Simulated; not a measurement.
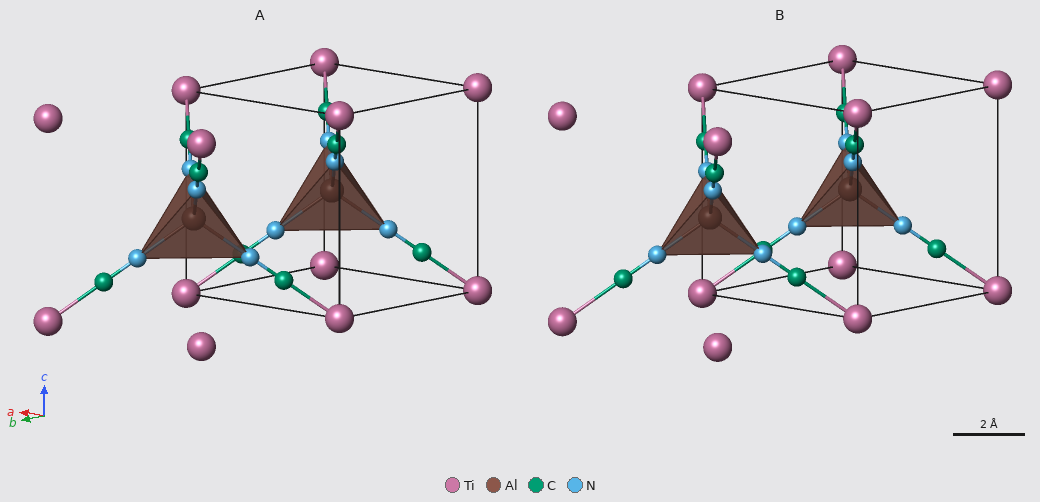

Two geometries of solid TiAlC4N4 (a generated structure, set up in P-43m) (coarse preliminary run), drawn at one scale. One is the start of a relaxation, the other its converged end. Style: polyhedral. Shown: the cell of the calculation, repeated 1 × 2 × 1 with one cell outlined, from a free direction.

Method: DFT PBE, scalar-relativistic, plane waves, PAW. Settings: plane-wave cutoff 420 eV; k-point mesh 4 × 4 × 4; occupations gaussian; smearing width 0.1 eV; collinear spin; cell and atoms relaxed; force threshold 0.04 eV/Å; at most 70 steps.

Which geometry has the lower energy?

Answer. Structure B is the relaxed one. The largest moves relative to the cell, 0.16 Å, are those of C atoms. Largest moves by element: C 0.16 Å, N 0.15 Å. Al and Ti stay in place. The drawn cell changes as follows: a = b = c 5.855 → 5.933 Å (+1.3 %); the volume changes by +4.1 %. Some distances before and after: C–Ti 1.938 → 2.119 Å, Al–N 1.962 → 1.836 Å, C–N 1.170 → 1.183 Å. The space group stays P-43m (No. 215). After 4 accepted moves (5 points after the start) the energy has fallen by 141 meV per atom. The largest force component goes from 2.3 to 0.014 eV/Å. Pressure: 3.97 GPa at the start and 0.36 GPa at the end. At 1 point the geometry stayed and the basis and grid were re-selected for the new cell (energy shift of 1.7 meV per atom at most each time). The run may lie on a higher electronic state than the lowest, so the end point isn't shown to be the ground-state structure. Cost: 2.4 min on 1 thread of Intel(R) Xeon(R) Platinum 8259CL CPU @ 2.50GHz (Skylake/Cascade Lake) (shared host), peak memory 0.7 GiB.
